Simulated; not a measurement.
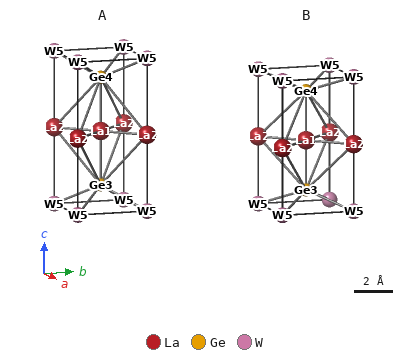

Two geometries of crystalline La₂Ge₂W (a generated structure, set up in P4/mmm) (coarse preliminary run), drawn at one scale. One is the start of a relaxation, the other its converged end. The picture is a ball-and-stick view of the cell of the calculation, seen slightly off an axis.

Level of theory: DFT PBE, scalar-relativistic, plane waves, PAW. Settings: plane-wave cutoff 420 eV; k-point mesh 4 × 4 × 4; occupations gaussian; smearing width 0.1 eV; no spin polarisation; cell and atoms relaxed; force threshold 0.04 eV/Å; at most 70 steps.

> Which of the two is the end point?

Structure A is the relaxed one. Over 6 accepted moves (8 points after the start) the energy falls by 525 meV per atom. Largest force component: 10 eV/Å at the start, 0.0012 eV/Å at the end. Pressure: 13.27 GPa at the start and 0.01 GPa at the end. At 2 points the geometry stayed and the basis and grid were re-selected for the new cell (energy shift of 1.7 meV per atom at most each time). The largest moves relative to the cell, 0.14 Å, are those of Ge3 and Ge4. Ge4 goes along −c. La and W stay in place. The drawn cell changes as follows: a = b 4.018 → 3.910 Å (−2.7 %), c 7.274 → 8.264 Å (+13.6 %); the volume changes by +7.6 %. Some distances before and after: Ge3–Ge4 1.908 → 2.441 Å, La1–Ge3 2.683 → 2.912 Å, La2–Ge3 3.908 → 4.015 Å, La1–La2 2.841 → 2.765 Å. The space group stays P4/mmm (No. 123). The run took 41 s on 1 thread of Intel(R) Xeon(R) 6975P-C (Granite Rapids), on a shared host, peak memory 0.52 GiB.

Limits of the set-up: the k-point mesh is coarse for a cell with partly filled bands.
